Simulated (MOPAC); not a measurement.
## Run report: B2SiH5F, energy and gradient calculation

System: B2SiH5F, SMILES FBB[SiH3].
Method: PM3, closed shell (MOPAC 23.2.5).

The geometry comes from this level: GFN2-xTB.

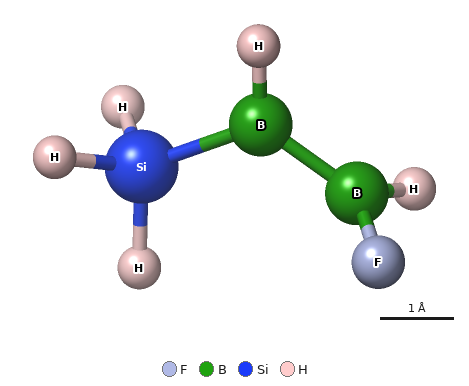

Fig. 1: The structure (ball-and-stick view, seen at a tilt).

### Input file (job.mop)
```
DISP BONDS GRADIENTS 1SCF PM3 AUX(PRECISION=6) T=10M THREADS=1
B2FH5Si gradient

F      1.553140 +1     1.199040 +1    -1.842620 +1
B      0.524810 +1     0.386360 +1    -1.625480 +1
B     -0.533470 +1     0.492700 +1    -0.393400 +1
Si    -0.170060 +1    -0.439100 +1     1.302670 +1
H      0.473600 +1    -0.508600 +1    -2.407670 +1
H     -1.578950 +1     1.017980 +1    -0.467600 +1
H     -1.094550 +1    -1.569750 +1     1.497560 +1
H      1.172990 +1    -1.017110 +1     1.464820 +1
H     -0.347500 +1     0.438470 +1     2.471720 +1
```

Run on 1 thread of Arm Neoverse V2, 24 GiB of memory available, shared host.

Launch command:
```bash
mopac job.mop
```

### What the program printed
```
MOPAC v23.2.5
PM3 CALCULATION RESULTS

 *  PM3        - The PM3 Hamiltonian to be used
 *  1SCF       - DO 1 SCF AND THEN STOP
 *  THREADS=1  - MULTI-THREADING NOT USED
 *  AUX        - OUTPUT AUXILIARY INFORMATION
 *  GRADIENTS  - ALL GRADIENTS TO BE PRINTED
 *  DISP       - PRINT DISPERSION AND HYDROGEN BOND ENERGIES
 *  BONDS      - FINAL BOND-ORDER MATRIX TO BE PRINTED
DISP BONDS GRADIENTS 1SCF PM3 AUX(PRECISION=6) T=10M THREADS=1
 B2FH5Si gradient

   ATOM   CHEMICAL          X               Y               Z
  NUMBER   SYMBOL      (ANGSTROMS)     (ANGSTROMS)     (ANGSTROMS)

     1       F          1.55314000  *   1.19904000  *  -1.84262000  *
     2       B          0.52481000  *   0.38636000  *  -1.62548000  *
     3       B         -0.53347000  *   0.49270000  *  -0.39340000  *
     4      Si         -0.17006000  *  -0.43910000  *   1.30267000  *
     5       H          0.47360000  *  -0.50860000  *  -2.40767000  *
     6       H         -1.57895000  *   1.01798000  *  -0.46760000  *
     7       H         -1.09455000  *  -1.56975000  *   1.49756000  *
     8       H          1.17299000  *  -1.01711000  *   1.46482000  *
     9       H         -0.34750000  *   0.43847000  *   2.47172000  *

          CARTESIAN COORDINATES

    NO.       ATOM           X           Y           Z

     1         F          1.5531      1.1990     -1.8426
     2         B          0.5248      0.3864     -1.6255
     3         B         -0.5335      0.4927     -0.3934
     4        Si         -0.1701     -0.4391      1.3027
     5         H          0.4736     -0.5086     -2.4077
     6         H         -1.5789      1.0180     -0.4676
     7         H         -1.0945     -1.5697      1.4976
     8         H          1.1730     -1.0171      1.4648
     9         H         -0.3475      0.4385      2.4717

           Empirical Formula: H5 F B2 Si  =     9 atoms

      MOLECULAR POINT GROUP   :   C1

      RHF CALCULATION, NO. OF DOUBLY OCCUPIED LEVELS = 11

 -------------------------------------------------------------------------------
 DISP BONDS GRADIENTS 1SCF PM3 AUX(PRECISION=6) T=10M THREADS=1
 B2FH5Si gradient

     1SCF WAS SPECIFIED, SO BFGS WAS NOT USED
     SCF FIELD WAS ACHIEVED

                              PM3 CALCULATION

          FINAL HEAT OF FORMATION =        -43.88312 KCAL/MOL =    -183.60696 KJ/MOL

          TOTAL ENERGY            =     -18015.02844 KCAL/MOL = ELECTRONIC ENERGY + CORE-CORE REPULSION
          ENERGY OF ATOMS         =      17971.14532 KCAL/MOL
                              SUM =        -43.88312 KCAL/MOL
          DISPERSION ENERGY       =          0.00000 KCAL/MOL
                              SUM =        -43.88312 KCAL/MOL = FINAL HEAT OF FORMATION

          TOTAL ENERGY            =       -781.20557 EV
          ELECTRONIC ENERGY       =      -1809.22886 EV
          CORE-CORE REPULSION     =       1028.02329 EV
          COSMO AREA              =        125.03 SQUARE ANGSTROMS
          COSMO VOLUME            =        114.03 CUBIC ANGSTROMS

          GRADIENT NORM           =         66.55562          =       22.18521 PER ATOM
          IONIZATION POTENTIAL    =         10.841907 EV
          HOMO LUMO ENERGIES (EV) =        -10.842 -0.199
          NO. OF FILLED LEVELS    =         11
          MOLECULAR WEIGHT        =         73.7434         POINT GROUP:  C1

          MOLECULAR DIMENSIONS (Angstroms)

            Atom       Atom       Distance
            H     7    F     1     5.08264
            H     9    H     5     3.95665
            H     8    H     6     3.77088

          SCF CALCULATIONS        =          1

          WALL-CLOCK TIME         =      0.008 SECONDS
          COMPUTATION TIME        =      0.007 SECONDS

          LARGEST ATOMIC GRADIENTS

          Atom     Label                     Cartesian Gradients           Cartesian Coordinates       |Gradient|
                                           X          Y          Z        X          Y          Z

             2       B                  27.760     11.279    -23.722    0.52481    0.38636   -1.62548     38.217
             4      Si                   2.459    -15.480     33.909   -0.17006   -0.43910    1.30267     37.356
             3       B                 -16.041     17.987     -8.256   -0.53347    0.49270   -0.39340     25.476
             6       H                 -17.115      6.114      4.365   -1.57895    1.01798   -0.46760     18.691
             5       H                   4.522     -9.927    -13.170    0.47360   -0.50860   -2.40767     17.101
             8       H                  -7.923      1.261      3.889    1.17299   -1.01711    1.46482      8.915
             9       H                   2.974     -8.277     -1.320   -0.34750    0.43847    2.47172      8.894
             7       H                   6.977      3.126      3.945   -1.09455   -1.56975    1.49756      8.603
             1       F                  -3.614     -6.082      0.360    1.55314    1.19904   -1.84262      7.084

       FINAL  POINT  AND  DERIVATIVES

   PARAMETER     ATOM    TYPE            VALUE        GRADIENT
      1          1  F    CARTESIAN X     1.553140     -3.614198  KCAL/ANGSTROM
      2          1  F    CARTESIAN Y     1.199040     -6.082127  KCAL/ANGSTROM
      3          1  F    CARTESIAN Z    -1.842620      0.360133  KCAL/ANGSTROM
      4          2  B    CARTESIAN X     0.524810     27.760433  KCAL/ANGSTROM
      5          2  B    CARTESIAN Y     0.386360     11.278513  KCAL/ANGSTROM
      6          2  B    CARTESIAN Z    -1.625480    -23.721551  KCAL/ANGSTROM
      7          3  B    CARTESIAN X    -0.533470    -16.041094  KCAL/ANGSTROM
      8          3  B    CARTESIAN Y     0.492700     17.987236  KCAL/ANGSTROM
      9          3  B    CARTESIAN Z    -0.393400     -8.256356  KCAL/ANGSTROM
     10          4 Si    CARTESIAN X    -0.170060      2.458810  KCAL/ANGSTROM
     11          4 Si    CARTESIAN Y    -0.439100    -15.480158  KCAL/ANGSTROM
     12          4 Si    CARTESIAN Z     1.302670     33.908818  KCAL/ANGSTROM
     13          5  H    CARTESIAN X     0.473600      4.522158  KCAL/ANGSTROM
     14          5  H    CARTESIAN Y    -0.508600     -9.926979  KCAL/ANGSTROM
     15          5  H    CARTESIAN Z    -2.407670    -13.170430  KCAL/ANGSTROM
     16          6  H    CARTESIAN X    -1.578950    -17.114587  KCAL/ANGSTROM
     17          6  H    CARTESIAN Y     1.017980      6.113687  KCAL/ANGSTROM
     18          6  H    CARTESIAN Z    -0.467600      4.364832  KCAL/ANGSTROM
     19          7  H    CARTESIAN X    -1.094550      6.976686  KCAL/ANGSTROM
     20          7  H    CARTESIAN Y    -1.569750      3.126354  KCAL/ANGSTROM
     21          7  H    CARTESIAN Z     1.497560      3.945276  KCAL/ANGSTROM
     22          8  H    CARTESIAN X     1.172990     -7.922703  KCAL/ANGSTROM
     23          8  H    CARTESIAN Y    -1.017110      1.260628  KCAL/ANGSTROM
     24          8  H    CARTESIAN Z     1.464820      3.889364  KCAL/ANGSTROM
     25          9  H    CARTESIAN X    -0.347500      2.974496  KCAL/ANGSTROM
     26          9  H    CARTESIAN Y     0.438470     -8.277153  KCAL/ANGSTROM
     27          9  H    CARTESIAN Z     2.471720     -1.320085  KCAL/ANGSTROM

   ATOM   CHEMICAL          X               Y               Z
  NUMBER   SYMBOL      (ANGSTROMS)     (ANGSTROMS)     (ANGSTROMS)

     1       F          1.55314000  *   1.19904000  *  -1.84262000  *
     2       B          0.52481000  *   0.38636000  *  -1.62548000  *
     3       B         -0.53347000  *   0.49270000  *  -0.39340000  *
     4      Si         -0.17006000  *  -0.43910000  *   1.30267000  *
     5       H          0.47360000  *  -0.50860000  *  -2.40767000  *
     6       H         -1.57895000  *   1.01798000  *  -0.46760000  *
     7       H         -1.09455000  *  -1.56975000  *   1.49756000  *
     8       H          1.17299000  *  -1.01711000  *   1.46482000  *
     9       H         -0.34750000  *   0.43847000  *   2.47172000  *

                             CARTESIAN COORDINATES

   1    F        1.553140000     1.199040000    -1.842620000
   2    B        0.524810000     0.386360000    -1.625480000
   3    B       -0.533470000     0.492700000    -0.393400000
   4   Si       -0.170060000    -0.439100000     1.302670000
   5    H        0.473600000    -0.508600000    -2.407670000
   6    H       -1.578950000     1.017980000    -0.467600000
   7    H       -1.094550000    -1.569750000     1.497560000
   8    H        1.172990000    -1.017110000     1.464820000
   9    H       -0.347500000     0.438470000     2.471720000

           Empirical Formula: H5 F B2 Si  =     9 atoms

      MOLECULAR POINT GROUP   :   C1

                  EIGENVALUES
 -27.27054 -23.28835 -19.33340 -17.90065 -17.59221 -16.37225 -15.35467 -12.71891
 -12.12425 -11.36506 -10.84191  -0.19915   0.12291   1.06109   1.66440   1.94852
   2.07798   3.74840   4.15044   4.61813   5.02933

              NET ATOMIC CHARGES AND DIPOLE CONTRIBUTIONS

  ATOM NO.   TYPE          CHARGE      No. of ELECS.   s-Pop       p-Pop
    1          F          -0.063683        7.0637     1.57212     5.49157
    2          B          -0.092475        3.0925     1.07184     2.02063
    3          B          -0.126733        3.1267     1.08674     2.03999
    4         Si           0.460730        3.5393     0.89128     2.64799
    5          H           0.042885        0.9571     0.95712
    6          H           0.038857        0.9611     0.96114
    7          H          -0.075933        1.0759     1.07593
    8          H          -0.105106        1.1051     1.10511
    9          H          -0.078541        1.0785     1.07854
 DIPOLE           X         Y         Z       TOTAL
 POINT-CHG.    -1.019    -0.804     1.607     2.065
 HYBRID         0.199     0.204    -0.562     0.630
 SUM           -0.820    -0.600     1.044     1.457

          ATOMIC ORBITAL ELECTRON POPULATIONS

     Atom    s        px        py        pz
    1  F   1.57212   1.75356   1.82749   1.91051
    2  B   1.07184   0.63944   0.66879   0.71240
    3  B   1.08674   0.82503   0.36133   0.85363
    4 Si   0.89128   0.89755   0.89204   0.85840
    5  H   0.95712
    6  H   0.96114
    7  H   1.07593
    8  H   1.10511
    9  H   1.07854

          BONDING CONTRIBUTION OF EACH M.O.

  1.8463  1.7499  0.9306  0.6779  0.8466  1.5593  1.4150  1.7938  2.0251  2.0096
  1.8695 -1.6423 -0.6261 -1.3029 -1.9108 -1.8524 -1.7135 -2.0431 -1.9202 -1.9161
 -1.7963

            (VALENCIES)   BOND ORDERS

     1  F     (1.312)     2  B 1.245     3  B 0.030     5  H 0.018     4 Si 0.010

     2  B     (3.352)     1  F 1.245     3  B 1.092     5  H 0.938     4 Si 0.043     6  H 0.025

     3  B     (3.142)     2  B 1.092     4 Si 0.983     6  H 0.955     5  H 0.034     1  F 0.030     7  H 0.027
                          9  H 0.020

     4 Si     (3.944)     3  B 0.983     8  H 0.977     9  H 0.966     7  H 0.961     2  B 0.043     1  F 0.010

     5  H     (0.998)     2  B 0.938     3  B 0.034     1  F 0.018

     6  H     (0.998)     3  B 0.955     2  B 0.025

     7  H     (0.994)     4 Si 0.961     3  B 0.027

     8  H     (0.989)     4 Si 0.977

     9  H     (0.994)     4 Si 0.966     3  B 0.020

 *                    *
 * JOB ENDED NORMALLY *
 *                    *

 TOTAL JOB TIME:             0.02 SECONDS

 == MOPAC DONE ==
```

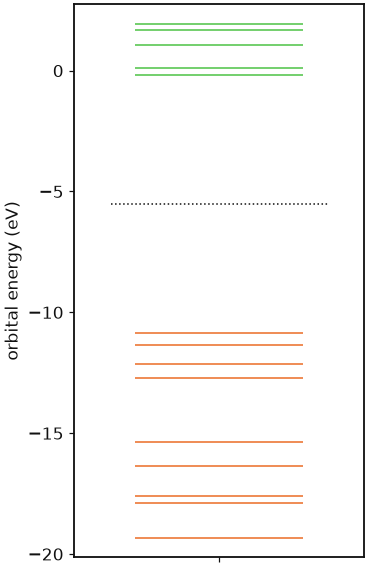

Fig. 2: Orbital energies near the frontier; the dotted line parts filled from empty levels, and levels within 0.02 eV of each other stand side by side. Highest filled −10.84 eV, lowest empty −0.20 eV, 10.64 eV apart.

### Summary

| quantity | value |
| --- | --- |
| outcome | converged |
| total energy | −28.708775 hartree |
| dispersion energy | 0.000000 hartree |
| heat of formation | −43.88 kcal/mol |
| basis functions | 21 |
| largest force | 1.657 eV/Å |
| HOMO | −10.84 eV |
| LUMO | −0.20 eV |
| dipole moment | 1.46 D |
| peak memory | 0.12 GiB |

### Notes

MOPAC's energies along a path are heats of formation.
